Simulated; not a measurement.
```sh
dft run in.yaml --threads 8 --pin off --events-out ev --progress --plain --max-ram 19148MiB
```

```yaml
crystal:
  periodic: [false, false, false]
  atoms:
    - {symbol: B, position_ang: [-0.916025, 0.747004, 0.572709]}
    - {symbol: N, position_ang: [0.245261, -0.156948, 0.432832]}
    - {symbol: C, position_ang: [0.281127, -1.207696, -0.579923]}
    - {symbol: H, position_ang: [-1.088774, 1.264666, 1.644277]}
    - {symbol: H, position_ang: [-1.742868, 0.729094, -0.300881]}
    - {symbol: H, position_ang: [0.847981, 0.916706, -0.004984]}
    - {symbol: Br, position_ang: [0.800613, 2.545422, -0.509235]}
    - {symbol: H, position_ang: [0.703251, -0.417673, 1.304327]}
    - {symbol: H, position_ang: [-0.079692, -0.793364, -1.531122]}
    - {symbol: H, position_ang: [1.309370, -1.568898, -0.725406]}
    - {symbol: H, position_ang: [-0.360343, -2.058412, -0.302494]}
basis:
  gaussian: {orbitals: def2-SVP}
hamiltonian: {xc: pbe0, dispersion: d4}
phonons: {}
scf: {lower_state_search: off}
```

Geometry: start.

Work out the structure from the coordinates.

The molecule is CH7BBrN. Coordination, clear cases only: 1 B trigonal planar; 1 C tetrahedral.

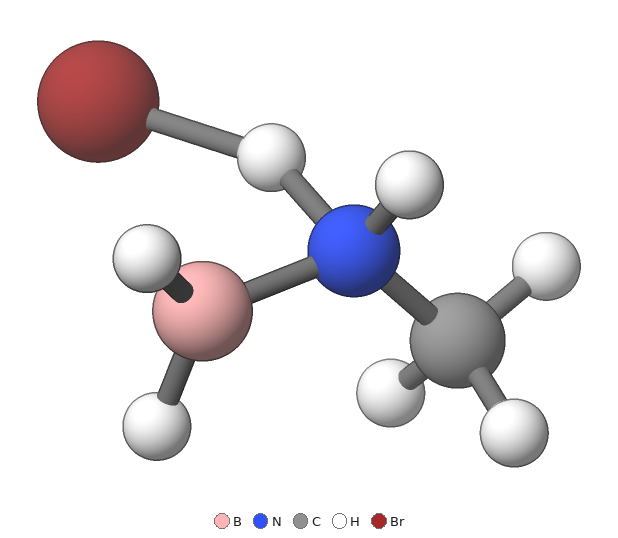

Time and hardware: the PBE0-D4/def2-SVP run behind this (11 atoms in its input) took 42 s on 8 threads of Arm Neoverse V1. The host was shared, so the time is rough. The program was a development build.
